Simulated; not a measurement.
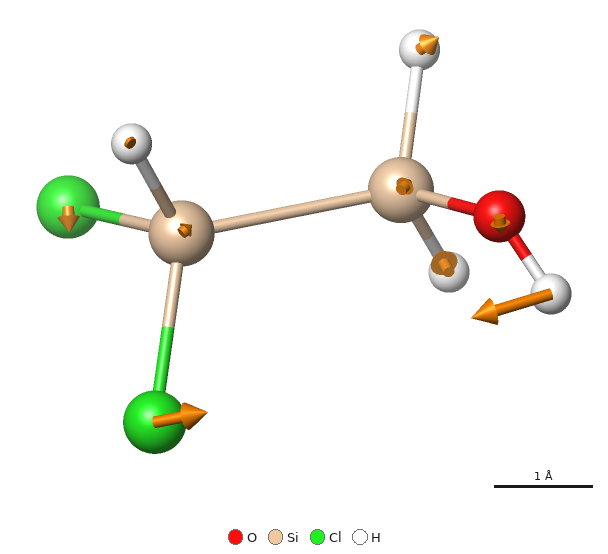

This is a relaxation of Si2H4OCl2 (coarse preliminary run). The starting structure is drawn; orange arrows show the displacements, at their true length. The two geometries are superimposed by the best rigid fit.

The picture is a ball-and-stick view, seen from a free direction.

The start comes from a force field.

The calculation used RKS PBE-D4/def2-SVP. Set-up: force threshold 0.03 eV/Å; at most 200 steps.

Which element moves most?

Answer. Hydrogen: up to 0.88 Å, against 0.61 Å for chlorine.

What happened in the run?

Answer. An H atom moves most after the best rigid fit: 0.88 Å. Largest moves by element: H 0.88 Å, Cl 0.61 Å, O 0.20 Å, Si 0.20 Å. Among the contacts that change: Cl–Si 2.028 → 2.104 Å, O–Si 1.617 → 1.685 Å, Cl–Si 2.118 → 2.081 Å, H–Si 1.475 → 1.508 Å. Among the angles between lasting bonds that change: Si–Si–Cl 111.6° → 101.6°, Si–O–H 121.4° → 112.4°, O–Si–Si 114.0° → 105.7°. Among other motions, groups turn about O–Si by about 60°. After 16 accepted moves (17 points after the start) the energy has fallen by 6.27 kcal/mol. Largest force component: 1.7 eV/Å at the start, 0.026 eV/Å at the end. The line search rejected the trial step at point 7 of the run, counted from 0.

The run behind this (9 atoms in its input) needed 21 s of wall time on 4 threads (processor not recorded). The program was a development build.
